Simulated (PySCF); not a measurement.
Input

```
{"job": {"kind": "nmr", "xc": "PBE0", "basis": "pcSseg-1"}, "charge": 0, "multiplicity": 1}
C     -2.444382    -0.930728     0.138291
C     -1.462135    -0.817095    -0.740593
Si    -0.394503     0.715516    -0.987597
N     -1.087055     1.986920    -0.047783
C      1.345554     0.464304    -0.308881
C      2.174288    -0.692057    -0.789809
C      1.652135    -0.687382     0.606914
H     -2.707513    -0.115051     0.791353
H     -3.026753    -1.833724     0.251860
H     -1.238034    -1.670843    -1.369477
H     -0.301152     0.975504    -2.441893
H     -0.544225     2.819419     0.113257
H     -2.048269     2.235533    -0.215000
H      1.905019     1.370184    -0.105386
H      1.733213    -1.377293    -1.498003
H      3.232953    -0.539933    -0.943726
H      0.850599    -1.366998     0.854840
H      2.351502    -0.529957     1.415217
```

Launched as:

```sh
OMP_NUM_THREADS=1 python probes_run.py task.json out
```

Geometry: GFN2-xTB.

Method: PBE0/pcSseg-1, SCF density, gas phase, non-relativistic (PySCF).

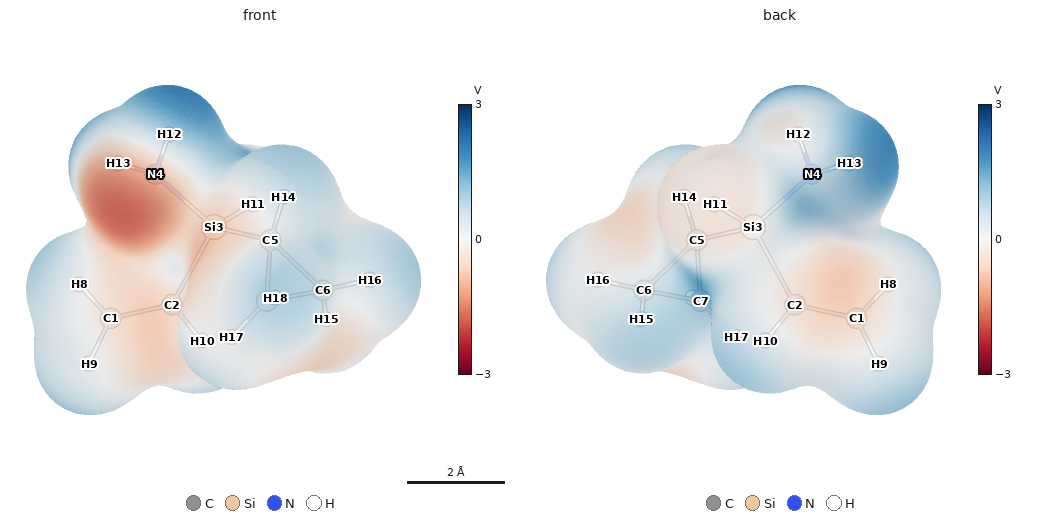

C5H11NSi. The molecular electrostatic potential painted on the density surface at 0.004 e/bohr³, seen from the front and from behind; the colour scale runs from red (negative) to blue (positive).

Question: Describe the electrostatic potential map.

Answer: The most negative region (about −1.8 V) lies over N4, the most positive (about +2.0 V) over H12 and H13. N4 is a likely acceptor of a hydrogen bond.

Question: What dipole moment does the calculation give?

Answer: Its dipole moment is 0.83 D.

Time and hardware: the PBE0/pcSseg-1 NMR shielding run behind this (18 atoms in its input) took 60 s of wall time on one thread (processor not recorded).
